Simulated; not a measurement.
**CH$_{4}$ClFGeO: density, localisation and related maps**

```yaml
atoms:
  - { symbol: C, position_ang: [-1.3376, 0.1929, -0.0386] }
  - { symbol: Ge, position_ang: [0.5520, 0.0137, 0.2211] }
  - { symbol: O, position_ang: [1.2511, -1.0188, -1.0096] }
  - { symbol: F, position_ang: [0.8917, -0.7038, 1.7596] }
  - { symbol: Cl, position_ang: [1.6001, 1.8791, 0.2725] }
  - { symbol: H, position_ang: [-1.5277, 0.6876, -0.9906] }
  - { symbol: H, position_ang: [-1.7599, 0.7847, 0.7726] }
  - { symbol: H, position_ang: [-1.7896, -0.7990, -0.0445] }
  - { symbol: H, position_ang: [2.2085, -1.0826, -0.9595] }
```

Geometry: PBE0-D4/def2-TZVP.

These are results of RKS PBE0-D4/def2-TZVPP, not measurements.

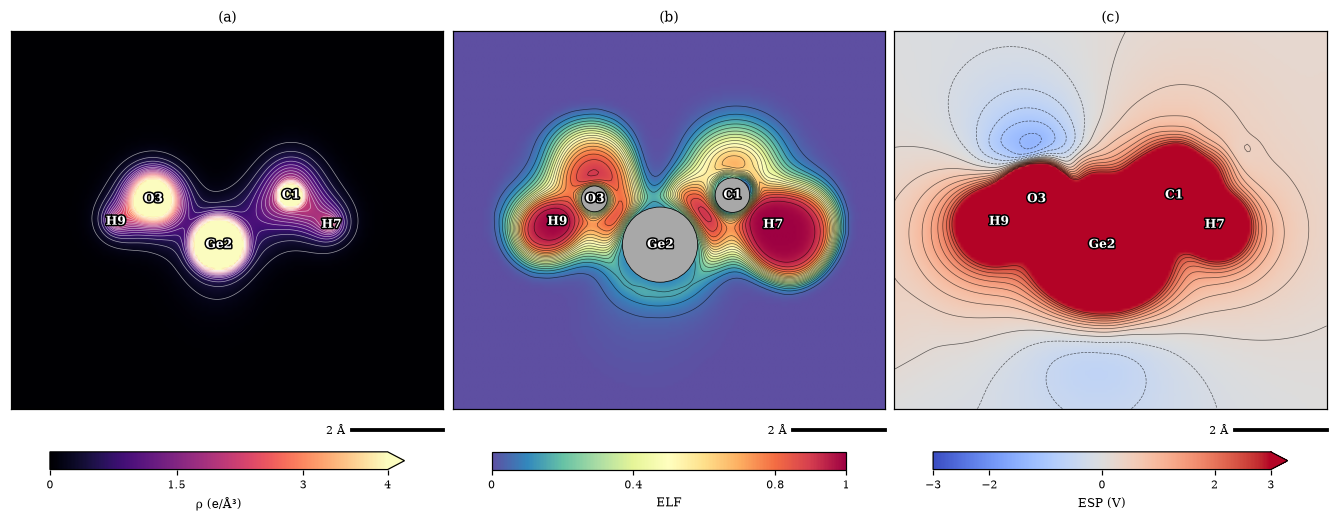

Figure 1. (a) total electron density; (b) electron localisation function; (c) molecular electrostatic potential on the plane of atoms Ge2, C1 and H7. Grey discs cover the atomic cores in the ELF map.

Q: Describe what can be read from this map.

A:
- The section cuts through C, Ge, O and H sites.
- Ge–O (1.75 Å): the density is about 1.1 e/Å³ at the midpoint; the ELF peaks at about 0.85 in the valence shell of O, 0.6 Å from its nucleus, and is about 0.30 at the midpoint.
- C–Ge (1.92 Å): ρ at the midpoint is about 0.95 e/Å³; the ELF peaks at about 0.90 in the valence shell of C, 0.7 Å from its nucleus, and is about 0.70 at the midpoint.
- O–H (0.96 Å): ρ is about 3.8 e/Å³ halfway; the ELF climbs to about 1 towards the hydrogen, as it does in any bond to H: a covalent bond by its length.
- C–H (1.09 Å): ρ at the midpoint is about 2 e/Å³; the ELF climbs to about 1 towards the hydrogen (an ordinary covalent bond to hydrogen).
- The ELF also peaks beside O3, away from the bonds: lone-pair regions.
- In this plane, outside the dense part of the molecule, the potential is most negative (−1.4 V) near O3.

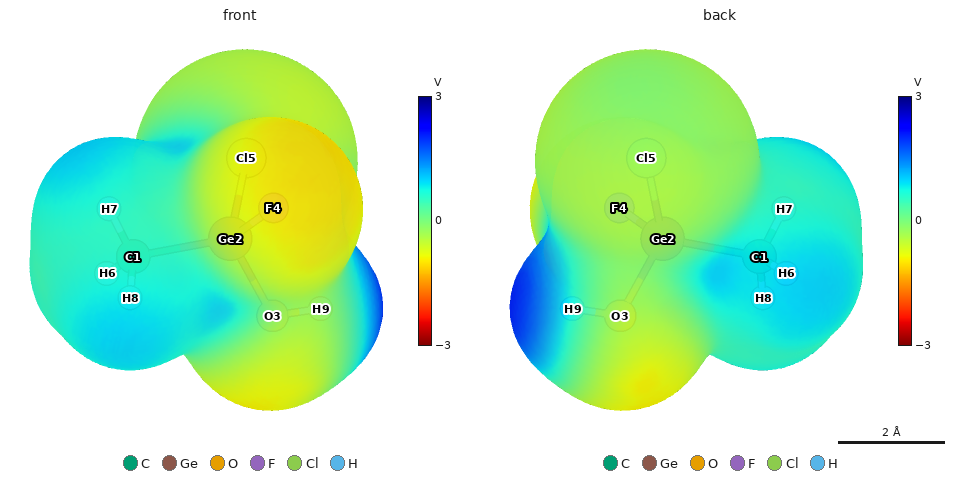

Figure 2. The electrostatic potential painted on the density surface at 0.001 e/bohr³, seen from the front and from behind; red is negative and blue positive.

Q: Where is the surface potential most negative and most positive?

A: The most negative region (about −1.1 V) lies over F4, the most positive (about +2.0 V) over H9.

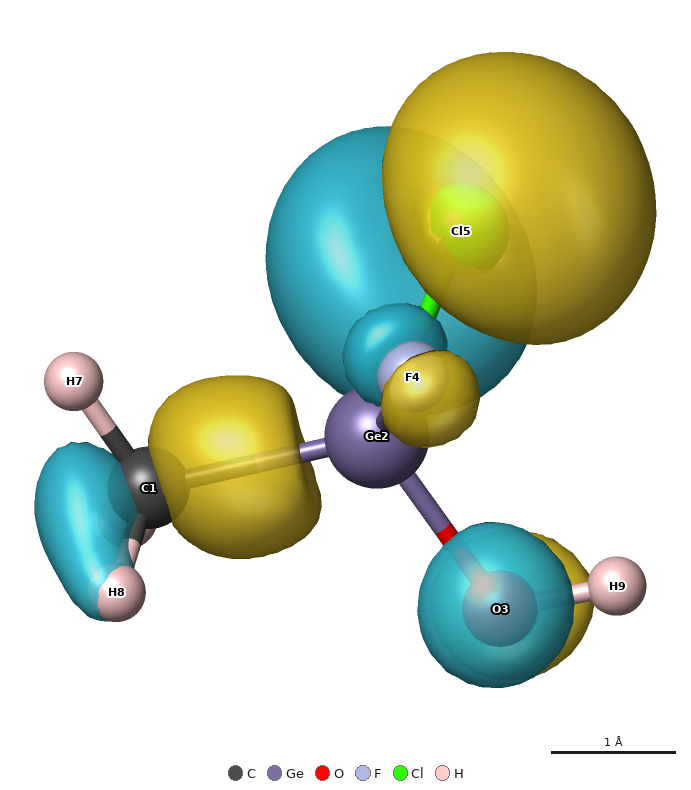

Figure 3. The HOMO−1 at ±0.1 Å⁻³ᐟ² (yellow and cyan are the two phases), seen across its widest extent.

Q: Where does this orbital lie, and at what energy?

A: By Hirshfeld shares it lies mainly on Cl5 (about 75 %), O3 (about 10 %) and Ge2 (about 10 %); largely a lone pair of Cl5. Its energy is −9.33 eV.

Time and hardware: a run of the PBE0-D4/def2-TZVPP single point behind this (9 atoms in its input) took 12 s of wall time on 2 threads of AMD EPYC 7R13. Launch command: `dft run in.yaml --threads 2 --pin off --events-out ev --progress --plain --max-ram 32768MiB --backend cpu`. The host was shared, and the program was a development build.
